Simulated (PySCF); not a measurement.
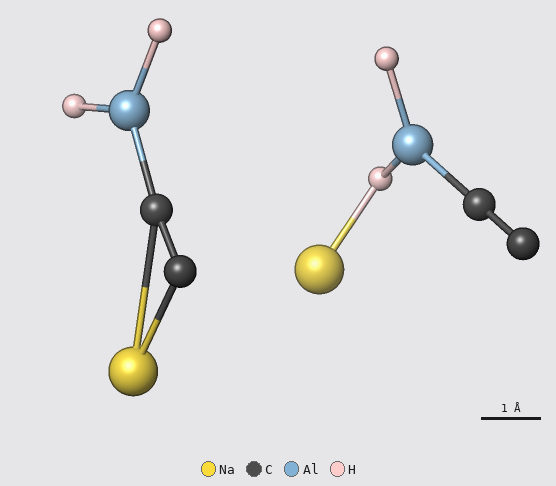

Two geometries of C2H2AlNa, drawn at one scale. One is the start of a relaxation, the other its converged end. Style: ball-and-stick. Shown from a free direction.

Theory: RKS PBE-D4/def2-SVP, density fitting (PySCF 2.14.0). 

Question: Which of the two is the end point?

Answer: The left one is the relaxed one. It is one of the separated reactants of a reaction. The atom that moves furthest after the best rigid fit is the Na atom (2.59 Å). Largest moves by element: Na 2.59 Å, C 1.35 Å, H 1.33 Å, Al 0.60 Å. Some distances before and after: H–Na 1.889 → 4.853 Å, C–Na 4.547 → 2.221 Å, C–Na 3.664 → 2.845 Å, C–C 1.235 → 1.267 Å. New bonds form, among them: C–Na (3.66 → 2.84 Å), C–Na (4.55 → 2.22 Å). Bonds break, among them: H–Na (1.89 → 4.85 Å). Among the angles between lasting bonds that change: C–C–Al 179.9° → 172.3°. After 25 geometry steps the energy has fallen by 1.967 eV. The run took 56 s on 2 threads of AMD EPYC 9B45 (shared host).
